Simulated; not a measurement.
# TiH5: one candidate of a structure search, part 2 of 3

Where does this trial cell of TiH5 go when cell and atoms are let free?

DFT PBE, scalar-relativistic, plane waves, PAW.

### 3 Rough relaxation on the coarse mesh

input.yaml

```yaml
crystal:
  lattice:
    - [3.372451, 0.0, 0.0]
    - [-1.686226, 2.920628, 0.0]
    - [0.0, 0.0, 17.0]
  atoms:
    - { symbol: Ti, position: [0.66666667, 0.33333333, 0.5] }
    - { symbol: H, position: [0.33333333, 0.66666667, 0.54322719] }
    - { symbol: H, position: [0.33333333, 0.66666667, 0.45677281] }
    - { symbol: H, position: [0.66666667, 0.33333333, 0.414922] }
    - { symbol: H, position: [0.66666667, 0.33333333, 0.585078] }
    - { symbol: H, position: [0.0, 0.0, 0.5] }
  periodic: [true, true, false]
basis:
  ecutwfc: 420
kpoints:
  mp_grid: { grid: [6, 6, 1] }
hamiltonian:
  xc: pbe
scf:
  occupations: { method: gaussian, width: 0.1 }
  lower_state_search: "off"
output:
  forces: true
  stress: true
  eigenvalues: true
relax:
  adjacent_minimum: "off"
  f_tol: 0.04
  max_steps: 70
  cell: { stress_2d_tol: 0.16 }
```

Command:

```sh
$ dft run input.yaml --threads 1 --pin off --max-ram 2048MiB --backend cpu --events-out ev --progress --plain --runs-dir out
```

The program printed:

```text
Warning: crystal.periodic: the lattice vector that does not repeat stood 0.000° off the slab's normal, 17.000 Å along it as the deck builds it. The run solves the slab on a vector along the normal, 29.585 Å long, with every atom where it was (on the deck's vector they left 14.11 Å outside them, and the widest stretch free of ions among them is 0.73 Å). A fractional position that the run reports is one of the run's cell, which starts as this one, and not of the deck's: it goes into a deck with that cell's vectors. The slab on that cell runs as it stands in a deck that lists each atom with its symbol and moment, types crystal.periodic and leaves out crystal.checkpoint, crystal.saddle_side, crystal.structure_sha256, crystal.space_group, crystal.setting, crystal.reduce_to_primitive, crystal.supercell, crystal.defects and each atom's wyckoff. Where those keys changed the vectors of the plane, lay the indices of each lattice_plane and lattice_line anew on these rows. Along the normal they count this vector already. An outside_sphere can name other atoms there (type this run's as sites). In the order of the run's atom list the slab is: crystal.lattice: [[3.372451, 0.0, 0.0], [-1.686226, 2.920628, 0.0], [0.0, -0.0, 29.585304]]; position: [0.6666666700000001, 0.33333333, 0.2873048051154046]; position: [0.33333333000000004, 0.66666667, 0.3121435639126777]; position: [0.33333333000000004, 0.66666667, 0.2624660463181315]; position: [0.6666666700000001, 0.33333333, 0.23841816869618782]; position: [0.6666666700000001, 0.33333333, 0.3361914415346214]; position: [0.0, 0.0, 0.2873048051154046];
Warning: RAYON_NUM_THREADS=1 ignored (pool sized by the plan → 1); use --threads N
crystal.periodic: the lattice vector that does not repeat stood 0.000° off the slab's normal, 17.000 Å along it as the deck builds it. The run solves the slab on a vector along the normal, 29.585 Å long, with every atom where it was (on the deck's vector they left 14.11 Å outside them, and the widest stretch free of ions among them is 0.73 Å). A fractional position that the run reports is one of the run's cell, which starts as this one, and not of the deck's: it goes into a deck with that cell's vectors. The slab on that cell runs as it stands in a deck that lists each atom with its symbol and moment, types crystal.periodic and leaves out crystal.checkpoint, crystal.saddle_side, crystal.structure_sha256, crystal.space_group, crystal.setting, crystal.reduce_to_primitive, crystal.supercell, crystal.defects and each atom's wyckoff. Where those keys changed the vectors of the plane, lay the indices of each lattice_plane and lattice_line anew on these rows. Along the normal they count this vector already. An outside_sphere can name other atoms there (type this run's as sites). In the order of the run's atom list the slab is: crystal.lattice: [[3.372451, 0.0, 0.0], [-1.686226, 2.920628, 0.0], [0.0, -0.0, 29.585304]]; position: [0.6666666700000001, 0.33333333, 0.2873048051154046]; position: [0.33333333000000004, 0.66666667, 0.3121435639126777]; position: [0.33333333000000004, 0.66666667, 0.2624660463181315]; position: [0.6666666700000001, 0.33333333, 0.23841816869618782]; position: [0.6666666700000001, 0.33333333, 0.3361914415346214]; position: [0.0, 0.0, 0.2873048051154046];
Engine: dft, aarch64-unknown-linux-gnu
Pseudopotentials: kind: paw
Pseudopotential: Ti, paw, valence charge 12, recommended cutoff 420 eV (normal), Ti.paw
Pseudopotential: H, paw, valence charge 1, recommended cutoff 420 eV (normal), H.paw
Functional definition: PBE
  parameter kappa = 0.804
  parameter beta = 0.06672455060314922
  exchange = pbe_x(kappa = kappa, mu = beta*pi^2/3)
  correlation = pbe_c(beta = beta)
Crystal: 6 atoms, lattice volume = 291.406 Å³
Basis set: ecut = 420 eV, 5763 PW (Γ), exchange–correlation on 48×48×400 points (8 copies of the dense FFT grid, shifted against one another)
Bands: 15, of which v1, the nominal top of the filled ones, is band 9 counted from 1 (8 counted from 0)
Symmetry: 12 space group operations
Space group: P-6m2 (ITA 187), of the structure as read, at distance tolerance 6.6e-5 Å
k-points: 7 of 36 (time reversal used)
Non-local potential: Ti, projectors of the file, l = 0: 3, l = 1: 2, l = 2: 3, l = 3: 1
Non-local potential: H, projectors of the file, l = 0: 2, l = 1: 1
PAW form: soft (Blöchl's): semilocal exchange-correlation on the pseudo side does not see the compensation charge
PAW one-centre angular grid: Ti, 590 points (default); XC on 64 Gauss nodes
PAW one-centre angular grid: H, 110 points (default); XC on 64 Gauss nodes
Initial density: superposition of atomic densities (neutral atoms: chi_scale 0, normalization atom), corrected by the library's trained network
Initial wavefunctions: pseudopotential atomic-orbital guess
Functional: x = pbe(κ = 0.804, μ = 0.2195149727645171), c = pbe(β = 0.06672455060314922)
SCF iter   1: F=—  HF=-2575.555995 eV  |F-HF|=—  |Δ(HF+E_count)|=         —  Δρ=5.45e-3  dr2=1.04e-1  ethr=1.77e-3  ⟨swp⟩=8.6  Hψ=815  notcnv=0
preconditioner: auto → LDOS  [insulator: Δε(μ)=0.307 eV  Ē_g=7.480 eV  σ=0.100 eV  W_gap=0.71  n_scr=16 (ndim 8)  ℏωp=6.5 eV  f_vac=0.816  D(μ)=2.01/eV (n_scr^D=10)  ε∞_Penn≈1.8  β→1.0]
SCF iter   2: F=—  HF=-2575.554825 eV  |F-HF|=—  |Δ(HF+E_count)|=   1.17e-3  Δρ=2.38e-3  dr2=1.37e-2  ethr=6.09e-4  ⟨swp⟩=2.1  Hψ=228  notcnv=0  defer=11
SCF iter   3: F=—  HF=-2575.552188 eV  |F-HF|=—  |Δ(HF+E_count)|=   2.64e-3  Δρ=7.79e-4  dr2=1.03e-3  ethr=8.05e-5  ⟨swp⟩=2.6  Hψ=160  notcnv=0  defer=11
SCF iter   4: F=—  HF=-2575.552579 eV  |F-HF|=—  |Δ(HF+E_count)|=   3.91e-4  Δρ=2.90e-4  dr2=2.04e-4  ethr=6.04e-6  ⟨swp⟩=2.9  Hψ=165  notcnv=0  defer=11
SCF iter   5: F=—  HF=-2575.552597 eV  |F-HF|=—  |Δ(HF+E_count)|=   1.72e-5  Δρ=7.08e-5  dr2=1.44e-5  ethr=1.20e-6  ⟨swp⟩=2.1  Hψ=131  notcnv=0  defer=11
SCF iter   6: F=—  HF=-2575.552532 eV  |F-HF|=—  |Δ(HF+E_count)|=   6.45e-5  Δρ=1.09e-5  dr2=3.00e-7  ethr=8.45e-8  ⟨swp⟩=2.9  Hψ=173  notcnv=0  defer=11
iter 7 did not close the SCF: its close was put off until two iterations running show no level that it waits for move by more than its bar (scf_convergence_deferred on its scf_iter line)
SCF iter   7: F=-2575.552533 eV  HF=-2575.552533 eV  |F-HF|=2.64e-8  |Δ(HF+E_count)|=   6.20e-7  Δρ=2.41e-6  dr2=1.56e-8  ethr=5.88e-10  ⟨swp⟩=27.1  Hψ=807  notcnv=0
iter 8 did not close the SCF: its close was put off until two iterations running show no level that it waits for move by more than its bar (scf_convergence_deferred on its scf_iter line)
SCF iter   8: F=-2575.552533 eV  HF=-2575.552533 eV  |F-HF|=6.74e-9  |Δ(HF+E_count)|=   2.88e-8  Δρ=3.54e-7  dr2=2.27e-10  ethr=9.19e-11  ⟨swp⟩=4.4  Hψ=424  notcnv=0
SCF iter   9: F=-2575.552533 eV  HF=-2575.552533 eV  |F-HF|=1.35e-10  |Δ(HF+E_count)|=   6.66e-9  Δρ=1.12e-7  dr2=4.44e-11  ethr=1.33e-12  ⟨swp⟩=3.1  Hψ=381  notcnv=0
SCF 1 converged in 9 iterations: F = -2575.552533 eV  dr2 = 4.44e-11
relax step   1: F+E_penalty+E_count = -2575.55253280 eV  Δ(F+E_penalty+E_count) = +0.000e0 eV  max|allowed force component| = 5.518e0 eV/Å  Δτ_max = 0.0000 Å  P = -7.148 N/m  Ω = 291.406 Å³  fix = [c, alpha, beta]  reactions: c -0.000 N/m  (9 SCF iters, dr2 threshold 1.00e-7 eV, accepted)
Crystal: 6 atoms, lattice volume = 275.091 Å³
Basis set: ecut = 420 eV, 5499 PW (Γ), exchange–correlation on 48×48×400 points (8 copies of the dense FFT grid, shifted against one another)
Initial density: handed on by an earlier stage of this run
Initial wavefunctions: those handed on with the density
iter 1 solved again at ethr=1.84e-3 eV; its pass at ethr=3.10e-3 eV (dr2=3.13e-1 eV) is discarded
SCF iter   1: F=—  HF=-2577.251383 eV  |F-HF|=—  |Δ(HF+E_count)|=         —  Δρ=1.10e-2  dr2=3.15e-1  ethr=1.84e-3  ⟨swp⟩=1.4  Hψ=770  notcnv=0
preconditioner: auto → LDOS  [insulator: Δε(μ)=0.372 eV  Ē_g=7.483 eV  σ=0.100 eV  W_gap=0.67  n_scr=16 (ndim 8)  ℏωp=6.7 eV  f_vac=0.792  D(μ)=1.72/eV (n_scr^D=10)  ε∞_Penn≈1.8  β→1.0]
SCF iter   2: F=—  HF=-2577.197832 eV  |F-HF|=—  |Δ(HF+E_count)|=   5.36e-2  Δρ=4.24e-3  dr2=3.57e-2  ethr=1.84e-3  ⟨swp⟩=3.4  Hψ=234  notcnv=0
SCF iter   3: F=—  HF=-2577.196549 eV  |F-HF|=—  |Δ(HF+E_count)|=   1.28e-3  Δρ=2.16e-3  dr2=1.48e-2  ethr=2.10e-4  ⟨swp⟩=2.9  Hψ=263  notcnv=0  defer=8
SCF iter   4: F=—  HF=-2577.194000 eV  |F-HF|=—  |Δ(HF+E_count)|=   2.55e-3  Δρ=1.01e-3  dr2=3.19e-3  ethr=8.72e-5  ⟨swp⟩=2.6  Hψ=167  notcnv=0  defer=8
SCF iter   5: F=—  HF=-2577.193691 eV  |F-HF|=—  |Δ(HF+E_count)|=   3.09e-4  Δρ=1.95e-4  dr2=1.27e-4  ethr=1.87e-5  ⟨swp⟩=2.6  Hψ=174  notcnv=0  defer=8
SCF iter   6: F=—  HF=-2577.193604 eV  |F-HF|=—  |Δ(HF+E_count)|=   8.75e-5  Δρ=8.37e-5  dr2=2.09e-5  ethr=7.45e-7  ⟨swp⟩=3.0  Hψ=162  notcnv=0  defer=8
SCF iter   7: F=-2577.193602 eV  HF=-2577.193602 eV  |F-HF|=4.69e-8  |Δ(HF+E_count)|=   1.24e-6  Δρ=1.39e-5  dr2=3.78e-7  ethr=3.53e-9  ⟨swp⟩=14.4  Hψ=761  notcnv=0
SCF 2 converged in 7 iterations: F = -2577.193602 eV  dr2 = 3.78e-7
relax step   2: F+E_penalty+E_count = -2577.19360249 eV  Δ(F+E_penalty+E_count) = -1.641e0 eV  max|allowed force component| = 1.772e0 eV/Å  Δτ_max = 0.1929 Å  P = -6.504 N/m  Ω = 275.091 Å³  energy of the carried Pulay correction = +3.981e-3 eV  fix = [c, alpha, beta]  reactions: c -0.000 N/m  (7 SCF iters, dr2 threshold 6.00e-7 eV, accepted)
Crystal: 6 atoms, lattice volume = 248.193 Å³
Basis set: ecut = 420 eV, 4827 PW (Γ), exchange–correlation on 48×48×400 points (8 copies of the dense FFT grid, shifted against one another)
iter 1 solved again at ethr=7.09e-4 eV; its pass at ethr=3.10e-3 eV (dr2=1.20e-1 eV) is discarded
SCF iter   1: F=—  HF=-2577.727257 eV  |F-HF|=—  |Δ(HF+E_count)|=         —  Δρ=6.35e-3  dr2=1.22e-1  ethr=7.09e-4  ⟨swp⟩=1.6  Hψ=845  notcnv=0
preconditioner: auto → LDOS  [insulator: Δε(μ)=0.259 eV  Ē_g=7.724 eV  σ=0.100 eV  W_gap=0.72  n_scr=16 (ndim 8)  ℏωp=7.1 eV  f_vac=0.786  D(μ)=2.05/eV (n_scr^D=10)  ε∞_Penn≈1.8  β→1.0]
SCF iter   2: F=—  HF=-2577.695852 eV  |F-HF|=—  |Δ(HF+E_count)|=   3.14e-2  Δρ=2.46e-3  dr2=1.28e-2  ethr=7.09e-4  ⟨swp⟩=3.0  Hψ=215  notcnv=0
SCF iter   3: F=—  HF=-2577.693738 eV  |F-HF|=—  |Δ(HF+E_count)|=   2.11e-3  Δρ=6.84e-4  dr2=1.49e-3  ethr=7.55e-5  ⟨swp⟩=2.9  Hψ=267  notcnv=0  defer=6
SCF iter   4: F=—  HF=-2577.693494 eV  |F-HF|=—  |Δ(HF+E_count)|=   2.44e-4  Δρ=3.50e-4  dr2=5.40e-4  ethr=8.79e-6  ⟨swp⟩=3.6  Hψ=182  notcnv=0  defer=6
SCF iter   5: F=—  HF=-2577.693337 eV  |F-HF|=—  |Δ(HF+E_count)|=   1.56e-4  Δρ=1.24e-4  dr2=6.22e-5  ethr=3.18e-6  ⟨swp⟩=1.7  Hψ=113  notcnv=0  defer=6
SCF iter   6: F=—  HF=-2577.693339 eV  |F-HF|=—  |Δ(HF+E_count)|=   1.40e-6  Δρ=2.90e-5  dr2=2.39e-6  ethr=3.66e-7  ⟨swp⟩=3.0  Hψ=164  notcnv=0  defer=6
SCF iter   7: F=-2577.693339 eV  HF=-2577.693339 eV  |F-HF|=2.70e-8  |Δ(HF+E_count)|=   5.98e-7  Δρ=8.69e-6  dr2=1.68e-7  ethr=3.53e-9  ⟨swp⟩=14.3  Hψ=675  notcnv=0
SCF 3 converged in 7 iterations: F = -2577.693339 eV  dr2 = 1.68e-7
relax step   3: F+E_penalty+E_count = -2577.69333941 eV  Δ(F+E_penalty+E_count) = -4.997e-1 eV  max|allowed force component| = 5.789e-1 eV/Å  Δτ_max = 0.1529 Å  P = -2.353 N/m  Ω = 248.193 Å³  energy of the carried Pulay correction = +1.107e-2 eV  fix = [c, alpha, beta]  reactions: c -0.000 N/m  (7 SCF iters, dr2 threshold 6.00e-7 eV, accepted)
[... 13 lines left out ...]
relax step   4: F+E_penalty+E_count = -2577.74032232 eV  Δ(F+E_penalty+E_count) = -4.698e-2 eV  max|allowed force component| = 1.496e-1 eV/Å  Δτ_max = 0.0506 Å  P = +1.156 N/m  Ω = 237.072 Å³  energy of the carried Pulay correction = +1.422e-2 eV  fix = [c, alpha, beta]  reactions: c +0.000 N/m  (7 SCF iters, dr2 threshold 6.00e-7 eV, accepted)
[... 11 lines left out ...]
relax step   5: F+E_penalty+E_count = -2577.74717998 eV  Δ(F+E_penalty+E_count) = -6.858e-3 eV  max|allowed force component| = 7.821e-2 eV/Å  Δτ_max = 0.0362 Å  P = +0.300 N/m  Ω = 238.697 Å³  energy of the carried Pulay correction = +1.375e-2 eV  fix = [c, alpha, beta]  reactions: c +0.000 N/m  (6 SCF iters, dr2 threshold 6.00e-7 eV, accepted)
[... 14 lines left out ...]
relax step   6: F+E_penalty+E_count = -2577.74750890 eV  Δ(F+E_penalty+E_count) = -3.289e-4 eV  max|allowed force component| = 3.583e-2 eV/Å  Δτ_max = 0.0120 Å  P = -0.132 N/m  Ω = 240.281 Å³  energy of the carried Pulay correction = +1.330e-2 eV  fix = [c, alpha, beta]  reactions: c -0.000 N/m  (7 SCF iters, dr2 threshold 3.82e-7 eV, accepted)
[... 11 lines left out ...]
relax step   7: F+E_penalty+E_count = -2577.74063892 eV  Δ(F+E_penalty+E_count) = +6.870e-3 eV  max|allowed force component| = 3.580e-2 eV/Å  Δτ_max = 0.0000 Å  P = -0.231 N/m  Ω = 240.281 Å³  fix = [c, alpha, beta]  reactions: c -0.000 N/m  stress off target by 2.31e-1 N/m on what of the cell is left free  SCF on the basis re-selected at this cell (its energy is not comparable with the rows above)  (7 SCF iters)
[... 14 lines left out ...]
relax step   8: F+E_penalty+E_count = -2577.74118273 eV  Δ(F+E_penalty+E_count) = -5.438e-4 eV  max|allowed force component| = 2.655e-3 eV/Å  Δτ_max = 0.0041 Å  P = -0.011 N/m  Ω = 239.477 Å³  energy of the carried Pulay correction = +1.916e-4 eV  fix = [c, alpha, beta]  reactions: c -0.000 N/m  (7 SCF iters, dr2 threshold 8.01e-8 eV, accepted)
iter 1 solved again at ethr=8.72e-7 eV; its pass at ethr=3.10e-3 eV (dr2=1.48e-4 eV) is discarded
SCF iter   1: F=—  HF=-2577.741020 eV  |F-HF|=—  |Δ(HF+E_count)|=         —  Δρ=5.38e-6  dr2=1.17e-8  ethr=8.72e-7  ⟨swp⟩=5.3  Hψ=1224  notcnv=0
eigensolver tolerance schedule: the retry pair's looser diagonalisation over-reported the residual by 12687.51 of it (diagonalisation noise at an unbounded share of the residual, at the tolerance the schedule requests for it); recorded, not acted on — ethr = c·dr2/N_el stays at c = 1.0e-1
preconditioner: auto → LDOS  [insulator: Δε(μ)=0.285 eV  Ē_g=7.758 eV  σ=0.100 eV  W_gap=0.67  n_scr=16 (ndim 8)  ℏωp=7.2 eV  f_vac=0.790  D(μ)=1.74/eV (n_scr^D=10)  ε∞_Penn≈1.9  β→1.0]
SCF iter   2: F=—  HF=-2577.740998 eV  |F-HF|=—  |Δ(HF+E_count)|=   2.21e-5  Δρ=1.22e-6  dr2=2.81e-9  ethr=6.87e-11  ⟨swp⟩=5.3  Hψ=289  notcnv=0
SCF iter   3: F=-2577.740998 eV  HF=-2577.740998 eV  |F-HF|=3.36e-9  |Δ(HF+E_count)|=   1.11e-8  Δρ=4.71e-7  dr2=3.19e-10  ethr=2.17e-12  ⟨swp⟩=10.6  Hψ=723  notcnv=0
SCF 9 converged in 3 iterations: F = -2577.740998 eV  dr2 = 3.19e-10
relax step   9: F+E_penalty+E_count = -2577.74099845 eV  Δ(F+E_penalty+E_count) = +1.843e-4 eV  max|allowed force component| = 2.668e-3 eV/Å  Δτ_max = 0.0000 Å  P = -0.013 N/m  Ω = 239.477 Å³  fix = [c, alpha, beta]  reactions: c -0.000 N/m  stress off target by 1.25e-2 N/m on what of the cell is left free  SCF on the basis re-selected at this cell (its energy is not comparable with the rows above)  (3 SCF iters)
basis re-selected at this cell: Δ(F+E_penalty+E_count) = +1.843e-4 eV, ΔP = -0.002 N/m vs the last step (what re-selecting the basis moved, of the pressure what is left beyond the Pulay correction that the steps carried, after the strain that the cell walked since its last selection, with what the two solves' SCF thresholds leave and, on support functions, any second-order correction that the steps lacked; it is no measure of the basis error at this ecutwfc). This SCF's stress stands 1.25e-2 N/m from its target on what of the cell is left free (relax.cell.stress_2d_tol is 1.60e-1 N/m) and its largest allowed force component is 2.67e-3 eV/Å (relax.f_tol is 4.00e-2 eV/Å): within both
SCF converged after 3 iterations
Free energy (F): -2577.740998 eV
Harris-Foulkes:  -2577.740998 eV  (|F-HF|=3.36e-9)
Internal energy: -2577.732283 eV  (E = F + TS)
E sigma→0 (E₀):  -2577.736641 eV
Entropy (-TS):   -0.008715 eV (-1.453 meV/atom)
Fermi energy:    -6.041205 eV
--- Per-component energies (eV) ---
  E_band       = -448.787833
  E_kinetic    = 338.364428
  E_local      = -21805.339745  (includes V_loc(G=0)·N_el)
  E_nonlocal   = 11.977769
  E_hartree    = 10678.953011
  E_xc         = -141.935874
  E_vxc        = -179.538673  (∫ρ·V_xc dr)
  E_paw        = -1048.900851  (= ΣΔE_a)
  E_vpaw       = -172.151742  (= ΣTr[D̂ρ^β])
  E_aug_tail   = -0.005492  (compensation charges beyond the density's cutoff)
  E_ewald      = 9389.154471
  E_smearing   = -0.008715  (= −TS)
  E_closure    = -0.000000  (closes the sum)
  Σ components = -2577.740998   (vs F -2577.740998, Δ=0.00e0)
--- Forces (eV/Å), atoms counted from 1 ---
  atom   1  Ti    -0.00000000     0.00000000     0.00000000
  atom   2  H      0.00000000    -0.00000000     0.00126014
  atom   3  H      0.00000000    -0.00000000    -0.00126014
  atom   4  H     -0.00000000     0.00000000    -0.00266808
  atom   5  H     -0.00000000     0.00000000     0.00266808
  atom   6  H      0.00000000    -0.00000000    -0.00000000
  max |Σ_I F_I| component: 3.47e-18 eV/Å
--- 2D stress c σ (N/m, compression-positive) ---
       -0.012503       0.000000       0.000000
        0.000000      -0.012503       0.000000
        0.000000       0.000000       0.000000
  P = ½ c Tr σ = -0.0125 N/m
--- Band table (eV; the first three rows and the last of 7) ---
  k-point 0: bands = ["-62.9465", "-39.0882", "-39.0882", "-39.0860", "-15.1492", "-11.1946", "-9.9841", "-5.6915", "-5.6915", "-3.8614", "-3.8614", "-2.6784", "-2.6320", "-1.6652", "0.0327"]
  k-point 1: bands = ["-62.9335", "-39.1883", "-39.1087", "-39.0720", "-14.5021", "-10.8789", "-9.8029", "-7.1194", "-5.2139", "-4.8023", "-3.9911", "-1.7373", "-1.3852 (-1.3852°)", "-1.1984", "0.5159"]
  k-point 2: bands = ["-62.9075", "-39.3839", "-39.1496", "-39.0440", "-12.8659", "-10.0506", "-9.9891", "-8.1456", "-6.0103", "-4.2395", "-4.0600", "-1.3303", "-1.2602", "-0.3802", "1.8340"]
  k-point 6: bands = ["-62.8879", "-39.3747", "-39.3365", "-39.0230", "-10.9781", "-10.3914", "-8.9581", "-8.4246", "-6.2954", "-5.8696", "-2.6908", "-2.2818", "-1.2965", "-1.1287", "3.0206"]
  ° read free of the cell's end (the report's vacuum.weakly_bound_levels)
--- Relaxed structure (7 steps of the walk, 7 accepted, 2 SCFs on fresh bases) ---
  F+E_penalty+E_count = -2577.74099845 eV   max|allowed force component| = 2.668e-3 eV/Å   (the final SCF, on the basis selected at the relaxed cell)
  cell:  # Å, volume = 239.4768 Å³
    - [3.057232101057175, 2.6169303119167333e-7, 0.0]
    - [-1.5286162771614005, 2.6476405339342723, 0.0]
    - [0.0, 0.0, 29.585304]
  atoms:
    - { symbol: Ti, position: [0.6666666666666667, 0.33333333333333337, 0.28730480511540474] }
    - { symbol: H, position: [0.3333333333333334, 0.6666666666666667, 0.3239394362025989] }
    - { symbol: H, position: [0.3333333333333334, 0.6666666666666667, 0.2506701740282105] }
    - { symbol: H, position: [0.6666666666666667, 0.33333333333333337, 0.2274207086801126] }
    - { symbol: H, position: [0.6666666666666667, 0.33333333333333337, 0.34718890155069676] }
    - { symbol: H, position: [3.083952848478715e-17, 4.31753398580225e-17, 0.28730480511540474] }
```

Run time: 60 s. Hardware: 1 thread of Arm Neoverse N1, shared host; peak memory 0.41 GiB.

Relaxation path:

| step | energy from step 1 (eV/cell) | largest force component (eV/Å) | area (Å²) |
| --- | --- | --- | --- |
| 1 | 0.0000 | 5.5182 | 9.850 |
| 2 | -1.6411 | 1.7725 | 9.298 |
| 3 | -2.1408 | 0.5789 | 8.389 |
| 4 | -2.1878 | 0.1496 | 8.013 |
| 5 | -2.1946 | 0.0782 | 8.068 |
| 6 | -2.1950 | 0.0358 | 8.122 |
| 7 | -2.1881 | 0.0358 | 8.122 |
| 8 | -2.1887 | 0.0027 | 8.094 |
| 9 | -2.1885 | 0.0027 | 8.094 |

Step 1 is the start. The plane-wave basis is chosen anew at steps 7, 9, where the geometry repeats and the energy can jump. The program itself set the box along c to 29.6 Å, to cut off the images.

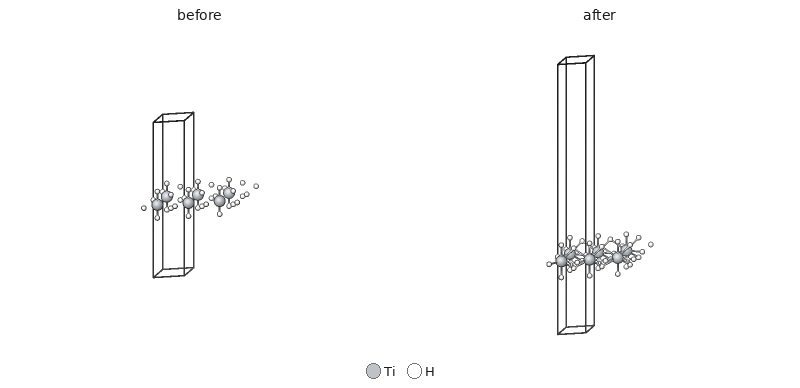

The sheet before (left) and after (right) the relaxation, at one scale.

|  | before | after |
| --- | --- | --- |
| a (Å) | 3.372 | 3.057 |
| b (Å) | 3.372 | 3.057 |
| γ (°) | 120.0 | 120.0 |
| area (Å²/atom) | 1.64 | 1.35 |
| thickness between outermost nuclei (Å) | 2.89 | 3.54 |
| shortest distance (Å) | 1.446 | 1.765 |
| layer group | p-6m2 (No. 78) | p-6m2 (No. 78) |

### 4 Spin check on a coarse mesh

input.yaml

```yaml
crystal:
  lattice:
    - [3.0572321011, 2.617e-07, 0.0]
    - [-1.5286162772, 2.6476405339, 0.0]
    - [0.0, 0.0, 29.585304]
  atoms:
    - { symbol: Ti, position: [0.6666666667, 0.3333333333, 0.2873048051], spin: 1.0 }
    - { symbol: H, position: [0.3333333333, 0.6666666667, 0.3239394362] }
    - { symbol: H, position: [0.3333333333, 0.6666666667, 0.250670174] }
    - { symbol: H, position: [0.6666666667, 0.3333333333, 0.2274207087] }
    - { symbol: H, position: [0.6666666667, 0.3333333333, 0.3471889016] }
    - { symbol: H, position: [0.0, 0.0, 0.2873048051] }
  periodic: [true, true, false]
basis:
  ecutwfc: 420
kpoints:
  mp_grid: { grid: [6, 6, 1] }
hamiltonian:
  xc: pbe
scf:
  occupations: { method: gaussian, width: 0.1 }
  lower_state_search: "off"
output:
  forces: true
  stress: true
  eigenvalues: true
  populations: true
magnetization:
  spin_polarized: true
```

Command:

```sh
$ dft run input.yaml --threads 1 --pin off --max-ram 2048MiB --backend cpu --events-out ev --progress --plain --runs-dir out
```

The program printed, cut to the lines that bear on the results:

```text
[...]
SCF converged after 18 iterations
Magnetization: -0.0000 μB (8.5000 up, 8.5000 down)
Absolute magnetization: 0.0000 μB (∫|ρ↑−ρ↓|, with the PAW one-centre terms)
Spin contamination: 0.0000 ħ² per cell (⟨S²⟩ above its minimum at these occupations)
[...]
  ° read free of the cell's end (the report's vacuum.weakly_bound_levels)
--- Löwdin populations: 6 sites ---
  site symbol       q [e]    m [muB]
     0     Ti     11.3413    -0.0000
     1      H      1.0717    -0.0000
     2      H      1.0717    -0.0000
     3      H      1.1138    -0.0000
     4      H      1.1138    -0.0000
     5      H      1.1836     0.0000
  spilling = 0.006132 (of n_electrons = 17.000000)
```

Wall time 25 s (1 thread of Arm Neoverse N1, shared host); peak memory 0.42 GiB.

Site by site:

| atom | Löwdin electrons |
| --- | --- |
| Ti1 | 11.34 |
| H2 | 1.07 |
| H3 | 1.07 |
| H4 | 1.11 |
| H5 | 1.11 |
| H6 | 1.18 |

The same cell is solved with trial moments on Ti. The largest site moment that stays is 0.00 μB and the cell's total 0.00 μB. The workflow keeps spin only above 0.25 μB on a site, so the next run goes without spin.

[end of part 2 of 3]
